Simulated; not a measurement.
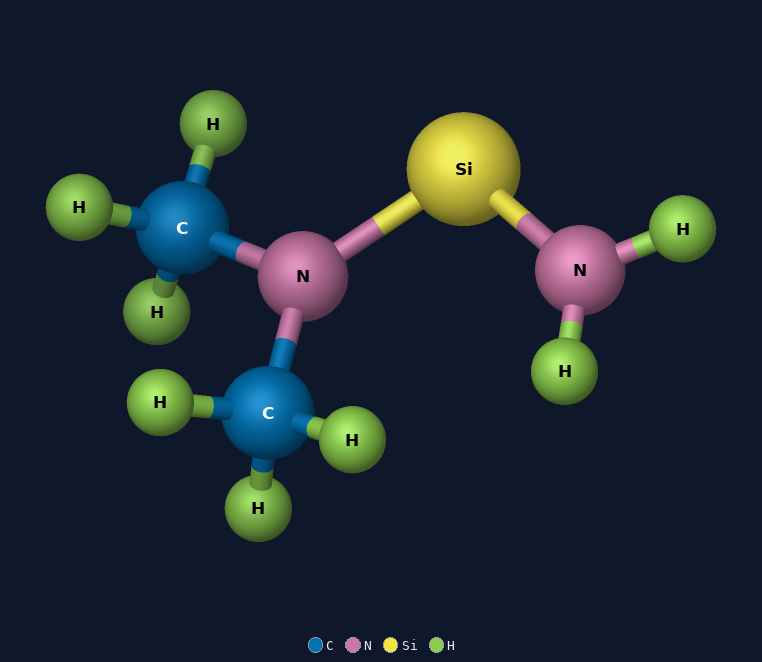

The geometry was computed by an optimisation with PBE0-D4/def2-TZVP. Program: an electronic-structure code.

Compare HOMO–LUMO gap (eV) at these levels: BLYP-D4/def2-TZVPP; CAM-B3LYP-D4/def2-TZVPP; HSE06 (plane-wave form)-D4/def2-TZVPP; PBE-D4/def2-TZVPP; SPW92 (LDA)/def2-TZVPP; revPBE-D4/def2-TZVPP; ωB97M-V/def2-SVP; ωB97X-V/def2-TZVPP.

```csv
level,HOMO–LUMO gap (eV)
BLYP-D4/def2-TZVPP,4.07
CAM-B3LYP-D4/def2-TZVPP,8.29
HSE06 (plane-wave form)-D4/def2-TZVPP,5.16
PBE-D4/def2-TZVPP,4.06
SPW92 (LDA)/def2-TZVPP,4.00
revPBE-D4/def2-TZVPP,4.07
ωB97M-V/def2-SVP,10.23
ωB97X-V/def2-TZVPP,10.24
```

Run times: 8 timed runs behind this (inputs of 13 atoms) took 1.6 to 10 s of wall time each (median 3.6 s), on 4 threads of Arm Neoverse V1. The hosts were shared with other jobs. The program was a development build.
